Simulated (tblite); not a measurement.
## CH7F2NSi2: polarizability calculation

System: CH7F2NSi2.
Method: IPEA1-xTB, R-SCC (tblite 0.8.0).

The geometry: force field.

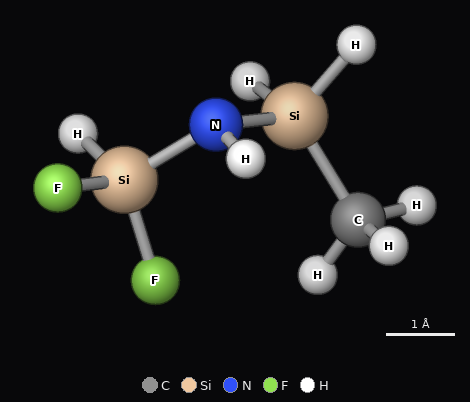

**Figure 1.** The input geometry (ball-and-stick view, seen at a tilt).

**Input file (job.py)**
```python
import json
import numpy as np
from tblite.interface import Calculator
from tblite.library import ffi
from tblite.interface import symbols_to_numbers

geometry = """
C      0.115400    -0.938600    -1.565200
Si     1.058100    -0.052500    -0.266300
N      0.327600    -0.056700     1.263100
Si    -0.946000     1.029200     1.328900
F     -1.598100     0.863300     2.806800
F     -2.048800     0.540600     0.261700
H     -0.113500    -1.959800    -1.264100
H     -0.837600    -0.464500    -1.841300
H      0.749000    -1.030500    -2.521500
H      1.348300     1.395400    -0.699500
H      2.366100    -0.684100    -0.091900
H     -0.005100    -1.032300     1.451100
H     -0.530200     2.429200     1.103300
"""
lines = [l.split() for l in geometry.strip().splitlines()]
symbols = [l[0] for l in lines]
numbers = np.array(symbols_to_numbers(symbols))
positions = np.array([l[1:4] for l in lines], float) / 0.52917721

def dipole(field):
    tb = Calculator("IPEA1-xTB", numbers, positions, charge=0, uhf=0)
    tb.set("verbosity", 0)
    tb.set("accuracy", 0.1)
    tb.add("electric-field", ffi.new("double[3]", list(field)))
    return tb.singlepoint()

F = 0.002  # field step, atomic units
result = dipole([0.0, 0.0, 0.0])
alpha = np.array([(dipole(F * v).get('dipole') - dipole(-F * v).get('dipole')) / (2 * F) for v in np.eye(3)])
print(f"E = {result.get('energy'):.8f} Eh")
print("polarizability tensor (bohr^3)")
for row in alpha:
    print("".join(f"{v:12.4f}" for v in row))
w = np.linalg.eigvalsh((alpha + alpha.T) / 2)
print("principal values", np.round(w, 3), " isotropic %.3f" % w.mean())
out = {k: np.asarray(result.get(k)).tolist() for k in ("energy", "gradient", "charges", "dipole", "orbital-energies", "orbital-occupations")}
out.update(symbols=symbols, positions=(positions * 0.529177210903).tolist(), alpha=alpha.tolist())
json.dump(out, open("results.json", "w"))
```

Machine: 1 thread of Intel Xeon @ 2.50GHz (Skylake/Cascade Lake), 189 GiB of memory available, shared host.

Command:
```bash
python job.py
```

**What the program printed**
```
E = -25.02789851 Eh
polarizability tensor (bohr^3)
     47.7595     -1.0805     -2.9682
     -1.0816     45.0250      3.5102
     -2.9676      3.5099     52.1095
principal values [43.575 46.378 54.941]  isotropic 48.298
```

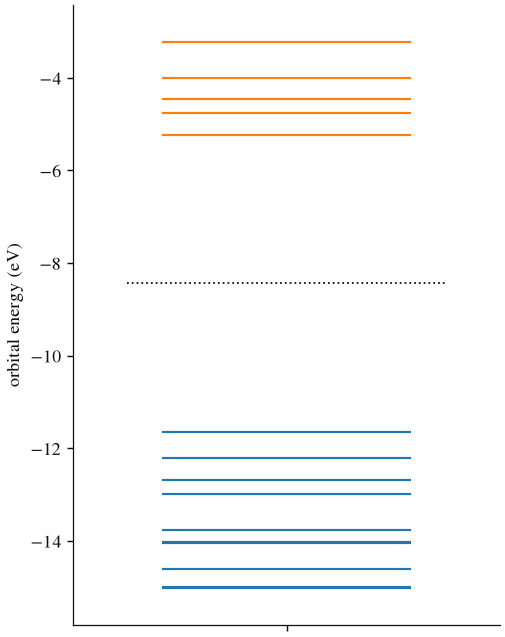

**Figure 2.** Orbital energies near the frontier; the dotted line parts filled from empty levels, and levels within 0.02 eV of each other stand side by side. Highest filled −11.65 eV, lowest empty −5.23 eV, 6.42 eV apart.

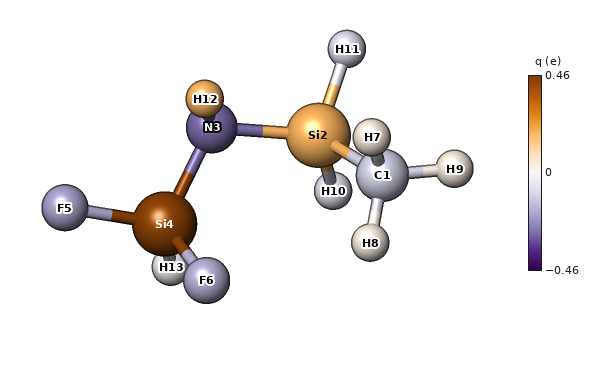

**Figure 3.** Mulliken charges, as the colour of each atom (ball-and-stick view, seen at a tilt; atoms are numbered from 1 in the order of the input). By element: C −0.10, Si +0.19 to +0.43, N −0.28, F −0.19 to −0.17 and H −0.07 to +0.18 e.

**Key numbers**

- outcome: converged
- total energy: −25.027899 hartree
- basis functions: 52
- largest force: 3.981 eV/Å
- HOMO: −11.65 eV
- LUMO: −5.23 eV
- dipole moment: 2.01 D
- wall time: 0.52 s
- peak memory: 0.067 GiB

Settings chosen away from the usual ones: displacement.
